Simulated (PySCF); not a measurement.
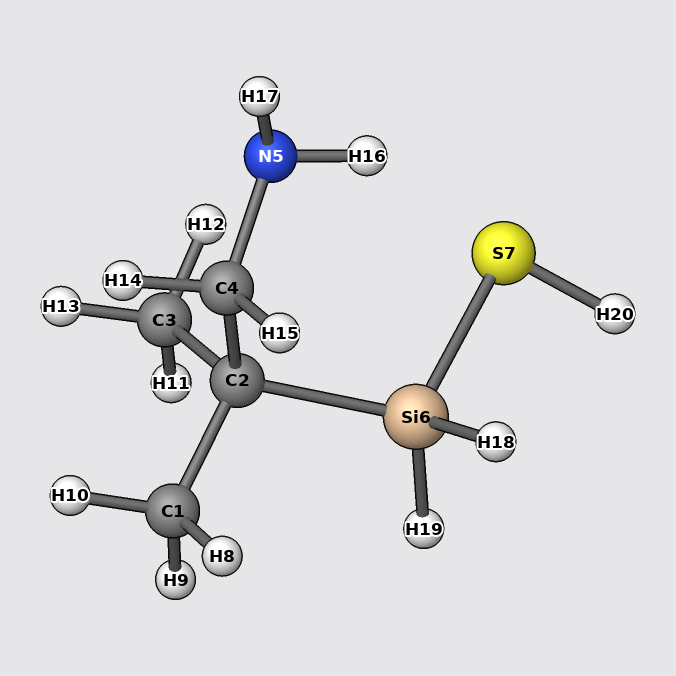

The questions are on isotropic NMR shieldings of the C atoms. The geometry was computed by an optimisation with GFN2-xTB. No frequency run is at hand to confirm it as a minimum. Level of theory: GIAO PBE0/pcSseg-1 NMR shielding, non-relativistic, gas phase (PySCF 2.14.0).

List the isotropic NMR shieldings of the C atoms.

| atom | σ (ppm) |
| --- | --- |
| C1 | 160.4 |
| C2 | 158.8 |
| C3 | 162.6 |
| C4 | 127.7 |

The geometry is semi-empirical. Around Si such bond lengths and angles can be off by a tenth of an ångström or more and by several degrees, and values that hang on the shape move with them.

Time and hardware: the PBE0/pcSseg-1 NMR shielding run behind this (20 atoms in its input) took 58 s of wall time on one thread of Arm Neoverse N1, with a peak memory of 0.9 GiB. The host was shared, so the time is rough.
